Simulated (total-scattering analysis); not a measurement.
# Pair distribution function of liquid P

64 atoms of liquid P at 900 K were simulated by ab initio molecular dynamics, DFT, PBE-D3(BJ), plane waves, PAW, Langevin thermostat, no spin, fixed volume, run in the unnamed code. The density is 1.70 g/cm³, the mean pressure −0.8 GPa. All curves are averages over 0.9 ps. That is long enough for bond lengths and angles, too short for slow changes of the network. How it was made: a classical melt of Si with the elements renamed and the cell rescaled, then run at 1370 K with the same functional and set to 900 K at once.

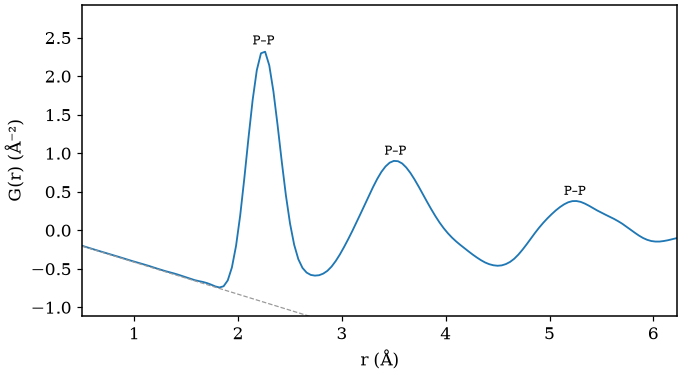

The first peak marks the nearest neighbours, whose g(r) is highest at 2.23 Å; up to the first minimum of g(r), at 2.72 Å, there are 3.0 of them. g(r) is still 0.4 there, so the count depends on where the shell is taken to end. Further peaks are lower, because the order fades with distance. At small r no two atoms meet, and G(r) follows −4πρ₀r (dashed) with ρ₀ = 0.0331 atoms per Å³. Measured curves are checked by that slope. The curve includes the broadening of a measurement up to Q = 20 Å⁻¹ with a Lorch window.

The run (unnamed code, dynamics of 651 steps, PBE-D3(BJ), P, 64 atoms, k-mesh 1×1×1, cutoff 420 eV) took 57 min on 8 threads of Arm Neoverse V1, shared host.
